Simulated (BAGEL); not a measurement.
# HF/3-21G (density fitting with qzvpp-jkfit) run of C2H4B2S (SMILES BSBC#C)

What is the vertical ionisation energy of C2H4B2S at HF/3-21G (density fitting with qzvpp-jkfit)? 

The calculation is run with BAGEL 1.2.2.

4 further runs of the same task are left out: 2 that didn't finish, 2 set aside as unsound or not needed.

## 1. The structure to begin with

The species is C2H4B2S (9 atoms), meant as a singlet with charge 0. As SMILES, `BSBC#C`. The coordinates come from a GFN2-xTB relaxation. This is one conformer, not always the lowest.

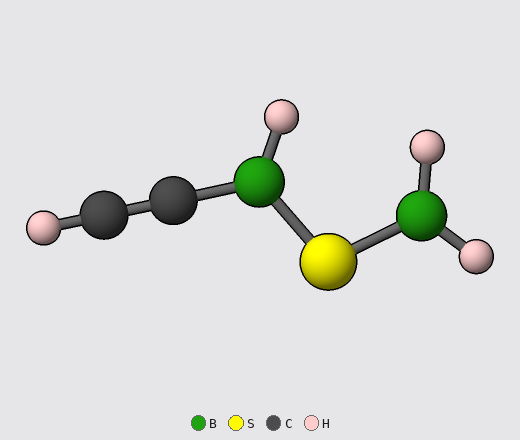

Viewed from a chosen angle; boron green, sulfur yellow, carbon dark grey, hydrogen pink.

## 2. The energy at HF/3-21G (density fitting with qzvpp-jkfit)

calc.json

```json
{ "bagel": [

{
  "title": "molecule",
  "basis": "3-21g",
  "df_basis": "qzvpp-jkfit",
  "angstrom": "true",
  "geometry": [
    { "atom": "B", "xyz": [       0.614380,       1.617300,       1.712530 ] },
    { "atom": "S", "xyz": [      -0.408550,       1.198480,       0.330740 ] },
    { "atom": "B", "xyz": [       0.123580,      -0.453780,      -0.152380 ] },
    { "atom": "C", "xyz": [      -0.545990,      -1.118180,      -1.317090 ] },
    { "atom": "C", "xyz": [      -1.081210,      -1.659910,      -2.252900 ] },
    { "atom": "H", "xyz": [       0.443030,       2.662200,       2.202820 ] },
    { "atom": "H", "xyz": [       1.423880,       0.874290,       2.107170 ] },
    { "atom": "H", "xyz": [       0.978130,      -0.989710,       0.439330 ] },
    { "atom": "H", "xyz": [      -1.547260,      -2.130690,      -3.070210 ] }
  ]
},

{ "title": "hf" },

{ "title": "print", "file": "orbitals.molden", "orbitals": "true" }

]}
```

On the command line:

```sh
$ BAGEL_NUM_THREADS=1 BAGEL calc.json > calc.out
```

What it wrote:

```text
* using 1 threads per process

  ===============================================================
  ===============================================================

  *** Geometry ***

  { "atom" : "B", "xyz" : [      1.161010,      3.056254,      3.236213 ] },
  { "atom" : "S", "xyz" : [     -0.772048,      2.264799,      0.625008 ] },
  { "atom" : "B", "xyz" : [      0.233532,     -0.857520,     -0.287956 ] },
  { "atom" : "C", "xyz" : [     -1.031772,     -2.113054,     -2.488939 ] },
  { "atom" : "C", "xyz" : [     -2.043191,     -3.136775,     -4.257364 ] },
  { "atom" : "H", "xyz" : [      0.837205,      5.030829,      4.162727 ] },
  { "atom" : "H", "xyz" : [      2.690743,      1.652169,      3.981974 ] },
  { "atom" : "H", "xyz" : [      1.848398,     -1.870281,      0.830213 ] },
  { "atom" : "H", "xyz" : [     -2.923898,     -4.026421,     -5.801856 ] },

  Number of auxiliary basis functions:      500

  Since a DF basis is specified, we compute 2- and 3-index integrals:
    o Being stored without compression. Storage requirement is 0.013 GB

  Number of basis functions:       57
  Number of electrons      :       42

    * METHOD: MOLECULE                             0.16

  *** RHF ***

  === Nuclear Repulsion ===
   153.8430584548

      * DIIS with orbital gradients will be used.

  === RHF iteration (3-21g) ===
      0       -522.17823612          0.01363711           0.03
      1       -522.24800314          0.00405937           0.03
      2       -522.25400665          0.00146840           0.03
      3       -522.25477169          0.00055656           0.03
      4       -522.25485938          0.00013220           0.03
      5       -522.25487626          0.00006012           0.03
      6       -522.25488083          0.00002789           0.03
      7       -522.25488182          0.00001273           0.03
      8       -522.25488203          0.00000358           0.03
      9       -522.25488204          0.00000091           0.03
     10       -522.25488204          0.00000051           0.03
     11       -522.25488204          0.00000014           0.03
     12       -522.25488204          0.00000004           0.03
     13       -522.25488204          0.00000002           0.03
     14       -522.25488204          0.00000001           0.03
     15       -522.25488204          0.00000001           0.03
    * SCF iteration converged.

    * Permanent dipole moment:
           (   -0.184536,     0.538097,     0.146928) a.u.

    * METHOD: HF                                   0.64

    * METHOD: PRINT                                0.01

  ===============================================================
```

Wall time 0.97 s (1 thread of Arm Neoverse V2, shared host); peak memory 0.091 GiB.

## 3. The doublet cation at the same level

hf.json

```json
{ "bagel" : [

{
  "title" : "molecule",
  "basis" : "3-21g",
  "df_basis" : "qzvpp-jkfit",
  "angstrom" : true,
  "geometry" : [
    { "atom" : "B", "xyz" : [    0.614380,    1.617300,    1.712530 ] },
    { "atom" : "S", "xyz" : [   -0.408550,    1.198480,    0.330740 ] },
    { "atom" : "B", "xyz" : [    0.123580,   -0.453780,   -0.152380 ] },
    { "atom" : "C", "xyz" : [   -0.545990,   -1.118180,   -1.317090 ] },
    { "atom" : "C", "xyz" : [   -1.081210,   -1.659910,   -2.252900 ] },
    { "atom" : "H", "xyz" : [    0.443030,    2.662200,    2.202820 ] },
    { "atom" : "H", "xyz" : [    1.423880,    0.874290,    2.107170 ] },
    { "atom" : "H", "xyz" : [    0.978130,   -0.989710,    0.439330 ] },
    { "atom" : "H", "xyz" : [   -1.547260,   -2.130690,   -3.070210 ] }
  ]
},
{
  "title" : "uhf",
  "charge" : 1,
  "nopen" : 1
},
{
  "title" : "print",
  "file" : "orbitals.molden",
  "orbitals" : true
}

]}
```

On the command line:

```sh
$ BAGEL_NUM_THREADS=1 BAGEL hf.json > hf.out
```

What it wrote:

```text
* using 1 threads per process

  ===============================================================
  ===============================================================

  *** Geometry ***

  { "atom" : "B", "xyz" : [      1.161010,      3.056254,      3.236213 ] },
  { "atom" : "S", "xyz" : [     -0.772048,      2.264799,      0.625008 ] },
  { "atom" : "B", "xyz" : [      0.233532,     -0.857520,     -0.287956 ] },
  { "atom" : "C", "xyz" : [     -1.031772,     -2.113054,     -2.488939 ] },
  { "atom" : "C", "xyz" : [     -2.043191,     -3.136775,     -4.257364 ] },
  { "atom" : "H", "xyz" : [      0.837205,      5.030829,      4.162727 ] },
  { "atom" : "H", "xyz" : [      2.690743,      1.652169,      3.981974 ] },
  { "atom" : "H", "xyz" : [      1.848398,     -1.870281,      0.830213 ] },
  { "atom" : "H", "xyz" : [     -2.923898,     -4.026421,     -5.801856 ] },

  Number of auxiliary basis functions:      500

  Since a DF basis is specified, we compute 2- and 3-index integrals:
    o Being stored without compression. Storage requirement is 0.013 GB

  Number of basis functions:       57
  Number of electrons      :       42

    * METHOD: MOLECULE                             0.16

  *** Open-shell HF ***

  === Nuclear Repulsion ===
   153.8430584548

      * DIIS with orbital gradients will be used.

  === UHF iteration (3-21g) ===
      0       -521.77409338          0.02836670           0.07
      1       -521.86165301          0.01142955           0.06
      2       -521.87427011          0.00559825           0.06
      3       -521.87810763          0.00197569           0.06
      4       -521.87944378          0.00098702           0.06
      5       -521.87996344          0.00060403           0.06
      6       -521.88058445          0.00068634           0.06
      7       -521.88055494          0.00068105           0.07
      8       -521.88007294          0.00049216           0.07
      9       -521.87973321          0.00025032           0.06
[... 59 lines of this table left out ...]
     69       -521.88082665          0.00000001           0.07
     70       -521.88082665          0.00000001           0.07
     71       -521.88082665          0.00000001           0.07
     72       -521.88082665          0.00000001           0.07
    * SCF iteration converged.

    * S^2 (UHF) is 0.8729

    * Permanent dipole moment:
           (   -0.120819,     0.620402,     0.273729) a.u.

    * METHOD: UHF                                  4.89

    * METHOD: PRINT                                0.01

  ===============================================================
```

Run time: 5.4 s. Hardware: 1 thread of Arm Neoverse V2, shared host; peak memory 0.091 GiB.

## 4. Outcome

Level: HF/3-21G (density fitting with qzvpp-jkfit).

| quantity | value |
| --- | --- |
| singlet C2H4B2S: total energy | -522.25488 Eh |
| singlet C2H4B2S: dipole moment | 1.49 D |
| singlet C2H4B2S: HOMO energy | -10.90 eV |
| singlet C2H4B2S: LUMO energy | 1.21 eV |
| singlet C2H4B2S: HOMO–LUMO gap | 12.12 eV |
| doublet cation: total energy | -521.88083 Eh |
| doublet cation: ⟨S²⟩ | 0.873 |
| vertical ionisation energy (to the doublet cation) | 10.179 eV |

In words: Removing an electron at fixed nuclei costs 10.18 eV (235 kcal/mol). The negative HOMO energy of the first species, 10.90 eV, lies 0.73 eV above that difference. ⟨S²⟩ (doublet cation) is 0.87 where a pure doublet has 0.75: the reference is spin-contaminated.
